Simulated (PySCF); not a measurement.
## Electronic structure of C$_{3}$H$_{6}$O$_{4}$Si in real space

The calculation's input:

```
{"job": {"kind": "nmr", "xc": "PBE0", "basis": "pcSseg-1"}, "charge": 0, "multiplicity": 1}
C     -2.760382    -0.495074     0.271047
C     -1.588187     0.406583     0.054588
O     -1.639401     1.595330    -0.147649
O     -0.412213    -0.236120     0.094382
Si     0.962173     0.740115    -0.180532
C      2.382060    -0.551919    -0.069434
O      2.260159    -1.725521     0.152961
O      3.574018     0.032953    -0.278631
H     -3.683184     0.093186     0.314025
H     -2.814316    -1.220252    -0.554916
H     -2.622019    -1.072219     1.196178
H      0.946838     1.329091    -1.542271
H      1.135355     1.751133     0.891728
H      4.252277    -0.662061    -0.209290
```

Run with:

```sh
OMP_NUM_THREADS=1 python probes_run.py task.json out
```

Geometry: PBE0-D3(BJ)/def2-SVP.

Theory: PBE0/pcSseg-1, SCF density, gas phase, non-relativistic (PySCF).

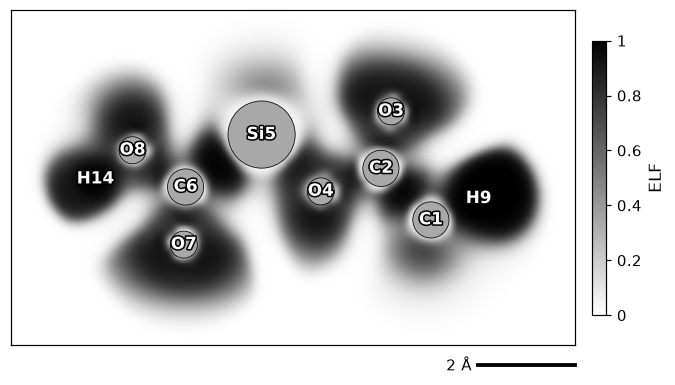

Figure 1. Electron localisation function on the plane of atoms O3, C2 and O4. Grey discs cover the atomic cores.

**Describe what can be read from this map.**

- The plane passes through C, O, Si and H nuclei.
- C–O (1.20 Å): the ELF peaks at about 0.85 between the atoms (a multiple bond).
- C–C (1.49 Å): the ELF peaks at about 0.95 between the atoms; a covalent bond.
- Si–O (1.71 Å): the ELF peaks at about 0.90 between the atoms; a shared but strongly polarised pair.
- C–Si (1.92 Å): the ELF peaks at about 1 between the atoms: a covalent bond.
- O–H (0.97 Å): the ELF climbs to about 1 towards the hydrogen, as it does in any bond to H: an ordinary covalent bond to hydrogen.
- The ELF also peaks beside O7, O4, O8 and O3, away from the bonds: lone-pair regions.

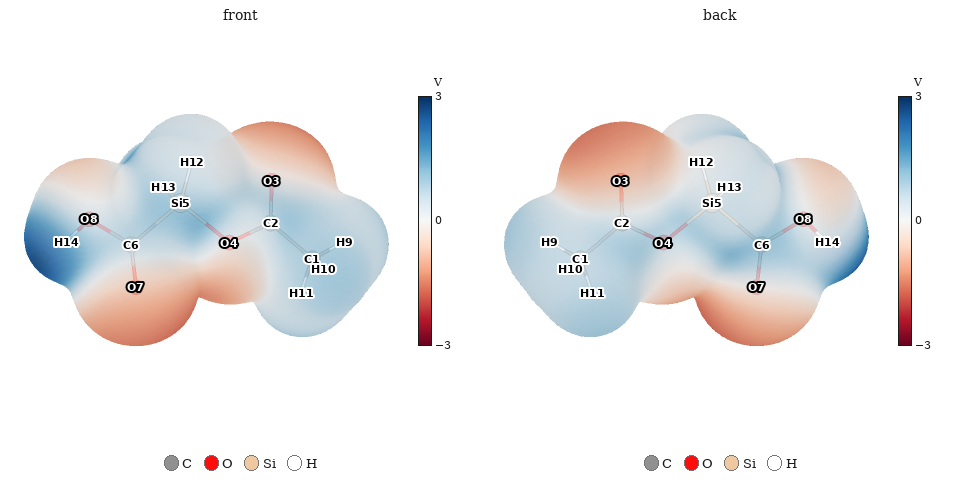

Figure 2. The molecular electrostatic potential painted on the density surface at 0.002 e/bohr³, seen from the front and from behind; the colour scale runs from red (negative) to blue (positive).

**Which sites attract a positive test charge, and which a negative one?**

A positive charge is drawn to the negative regions and a negative charge to the positive ones. The most negative region (about −1.6 V) lies over O7, the most positive (about +2.6 V) over H14. O7 is a likely acceptor of a hydrogen bond.

**How polar is the molecule by this calculation?**

Its dipole moment is 0.66 D.

Run time: the PBE0/pcSseg-1 NMR shielding run behind this (14 atoms in its input) took 51 s on one thread of Arm Neoverse N1, with a peak memory of 0.81 GiB. The host was shared with other jobs, which can slow a run.
